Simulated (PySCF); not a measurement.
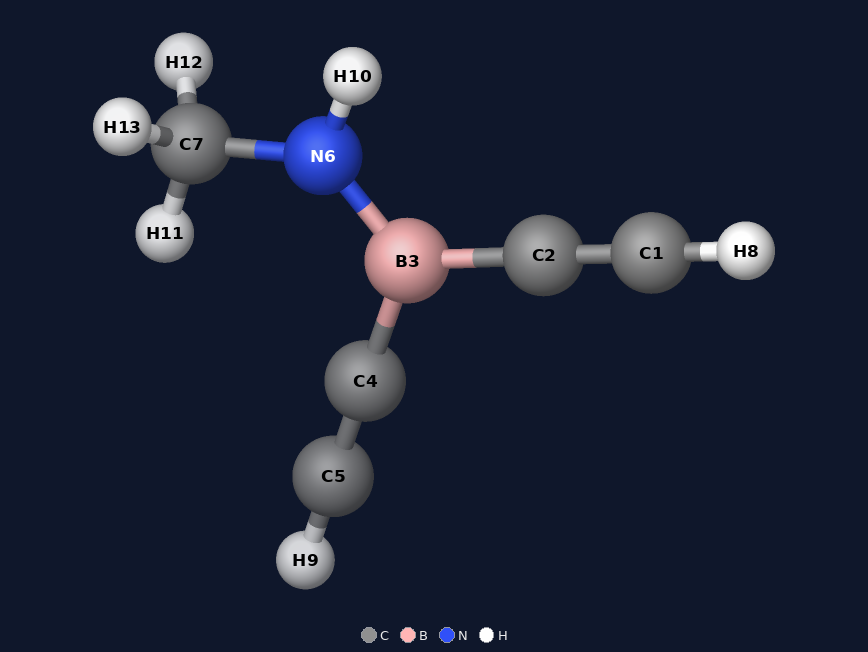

The geometry was computed by an optimisation with GFN2-xTB. No frequency run is at hand to confirm it as a minimum. Method: B3LYP/pcJ-1 indirect spin-spin coupling, non-relativistic, gas phase (PySCF 2.14.0). Isotopes: 11B, 13C, 1H, 15N.

Give the spin–spin coupling constants of these pairs, with the number of bonds between them: C2/B3, B3/C4, N6/C7, C2/N6, B3/H10, C1/N6, B3/H8, B3/H13, B3/H9, B3/H12.

```json
{"pair": "C2, B3", "bonds apart": "1", "J (Hz)": "107.0"}
{"pair": "B3, C4", "bonds apart": "1", "J (Hz)": "107.8"}
{"pair": "N6, C7", "bonds apart": "1", "J (Hz)": "−11.1"}
{"pair": "C2, N6", "bonds apart": "2", "J (Hz)": "−2.6"}
{"pair": "B3, H10", "bonds apart": "2", "J (Hz)": "1.3"}
{"pair": "C1, N6", "bonds apart": "3", "J (Hz)": "−1.5"}
{"pair": "B3, H8", "bonds apart": "3", "J (Hz)": "3.9"}
{"pair": "B3, H13", "bonds apart": "3", "J (Hz)": "3.7"}
{"pair": "B3, H9", "bonds apart": "3", "J (Hz)": "3.9"}
{"pair": "B3, H12", "bonds apart": "3", "J (Hz)": "3.2"}
```

The geometry is semi-empirical. Around B such bond lengths and angles can be off by a tenth of an ångström or more and by several degrees, and values that hang on the shape move with them.

Time and hardware: the B3LYP/pcJ-1 indirect spin-spin coupling run behind this (13 atoms in its input) needed 79 s on one thread of Arm Neoverse N1, with a peak memory of 0.95 GiB. The host was shared, so the time is rough.
